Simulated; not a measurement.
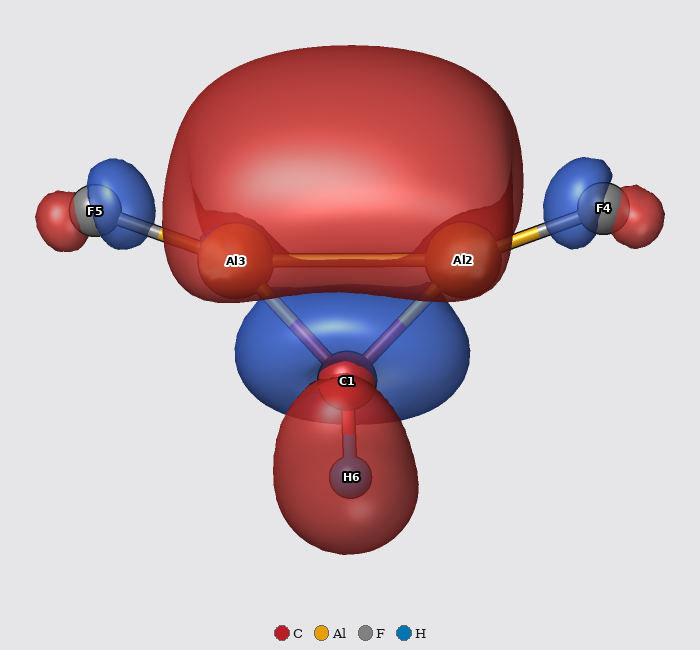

CHAl2F2 (SMILES [F][Al]1[CH][Al]1[F]) (doublet). The LUMO (β) at ±0.08 Å⁻³ᐟ² (red and blue are the two phases), seen across its widest extent.

Geometry: r2SCAN-D4/def2-SVP.

Theory: isolated molecule in a Gaussian basis; Kohn-Sham density functional theory, functional PBE0.

Input file:

```
crystal:
  periodic: [false, false, false]
  atoms:
    - {symbol: C, position_ang: [-1.526565, -0.517721, 1.661923]}
    - {symbol: Al, position_ang: [-2.221408, -2.090767, 0.959388]}
    - {symbol: Al, position_ang: [-1.226670, -0.019184, -0.102263]}
    - {symbol: F, position_ang: [-2.828703, -3.629055, 1.118435]}
    - {symbol: F, position_ang: [-0.604635, 1.002646, -1.255246]}
    - {symbol: H, position_ang: [-1.820496, 0.075334, 2.543737]}
basis:
  gaussian:
    orbitals: def2-TZVPD
magnetization:
  spin_polarized: true
  initial_magnetization: 1
hamiltonian:
  xc: {name: PBE0}
output:
  forces: true
  orbitals: {seedname: orbitals}
```

Run with:

```sh
dft run input.yaml --threads 1 --pin off --max-ram 2610MiB --events-out events.jsonl --progress --plain --runs-dir runs
```

### What is the character of this orbital?

Its weight (Hirshfeld) is mainly on Al2 (about 35 %), Al3 (about 35 %) and C1 (about 20 %). Its energy is −3.55 eV.

Cost: the run behind this (6 atoms in its input) took 60 s (wall time) on one thread of AMD EPYC (Zen 3). The host was shared, so the time is rough. The program was a development build.
